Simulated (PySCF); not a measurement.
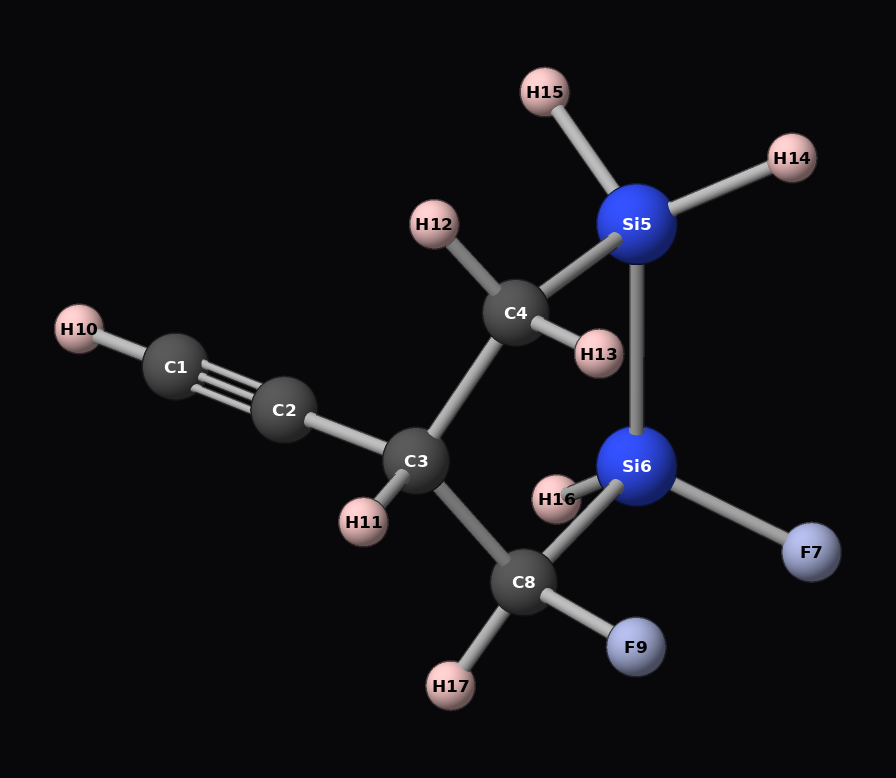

The questions are on isotropic NMR shieldings of the C atoms. The computed structure is the end point of a GFN2-xTB optimisation. No frequency run is at hand to confirm it as a minimum. Level of theory: GIAO PBE0/pcSseg-1 NMR shielding, non-relativistic, gas phase (PySCF 2.14.0).

Which C atom is the most shielded (lowest chemical shift)?

Answer. C4 (171.3 ppm).

Which C atom is the least shielded (highest chemical shift)?

Answer. C8 (94.6 ppm).

How wide is the range of C shifts?

Answer. 76.7 ppm.

List the isotropic NMR shieldings of the C atoms.

| atom | σ (ppm) |
| --- | --- |
| C1 | 104.3 |
| C2 | 100.0 |
| C3 | 152.3 |
| C4 | 171.3 |
| C8 | 94.6 |

The geometry is semi-empirical. Around Si such bond lengths and angles can be off by a tenth of an ångström or more and by several degrees, and values that hang on the shape move with them.

Time and hardware: the PBE0/pcSseg-1 NMR shielding run behind this (17 atoms in its input) needed 73 s of wall time on one thread of Arm Neoverse N1, with a peak memory of 0.92 GiB. The host was shared with other jobs, which can slow a run.
